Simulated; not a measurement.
**GaH3O: density, localisation and related maps**

Input

```
crystal:
  periodic: [false, false, false]
  atoms:
    - { symbol: Ga, position_ang: [0.202526, -0.105951, 0.063048] }
    - { symbol: H, position_ang: [0.68784, -0.131028, 1.530729] }
    - { symbol: H, position_ang: [1.707063, 0.201947, -0.090991] }
    - { symbol: O, position_ang: [-1.236483, -0.307089, -0.950088] }
    - { symbol: H, position_ang: [-2.032646, -0.504578, -0.437697] }
basis:
  gaussian: { orbitals: def2-SVP }
hamiltonian:
  xc: b3lyp
  dispersion: d4
relax:
  f_tol: 0.03
  max_steps: 50
output:
  orbitals: {}
```

Command:

```sh
dft run input.yaml --threads 1 --pin off --max-ram 2048MiB --backend cpu --events-out ev --progress --plain --runs-dir out
```

The fields are those of the run's last geometry, not of the input's.

Computed with RKS B3LYP-D4/def2-SVP.

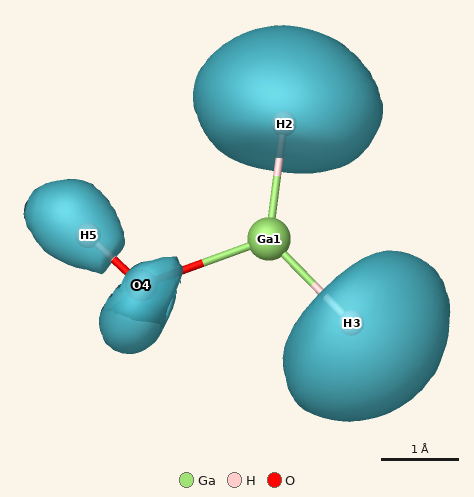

Figure 1. Isosurface of the electron localisation function at 0.85 (cyan), seen at an oblique angle. Core shells and regions of very low density are left out.

Question: Identify the bonds, lone pairs and shells in this picture.

Answer: At this value the surface marks out three regions around hydrogen nuclei and one lobe on O, pointing away from the bonds (lone pairs, which may merge into one lobe).


Ga–O (1.79 Å): the ELF peaks at about 0.85 in the valence shell of O, 0.6 Å from its nucleus, and is about 0.25 at the midpoint. O–H (0.97 Å): the ELF climbs to about 1 towards the hydrogen, as it does in any bond to H; a covalent bond by its length.

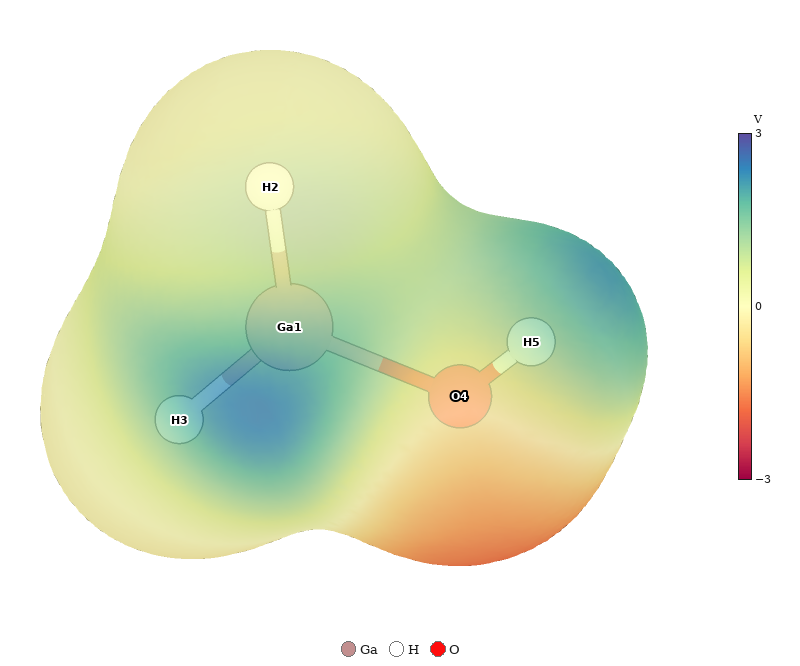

Figure 2. The electrostatic potential painted on the density surface at 0.002 e/bohr³, seen at a tilt; the colour scale runs from red (negative) to blue (positive).

Question: Describe the electrostatic potential map.

Answer: The most negative region (about −1.8 V) lies over O4, the most positive (about +2.4 V) over Ga1. O4 is a likely acceptor of a hydrogen bond.

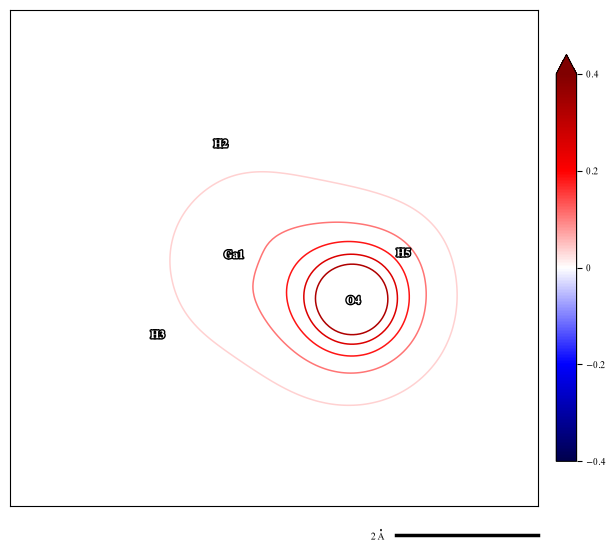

Figure 3. The HOMO−1 on a plane 0.8 Å above the molecular plane (values in Å⁻³ᐟ²; the overall sign is arbitrary).

Question: What is the character of this orbital?

Answer: By Hirshfeld shares it lies mainly on O4 (about 80 %) and Ga1 (about 15 %); it changes sign across the molecular plane (π type). Its energy is −8.39 eV.

Timing: the B3LYP-D4/def2-SVP relaxation behind this (5 atoms in its input) took 6.4 s of wall time on one thread of Intel Xeon 6975P-C (Granite Rapids), with a peak memory of 0.13 GiB. The host was shared with other jobs. The program was a development build.
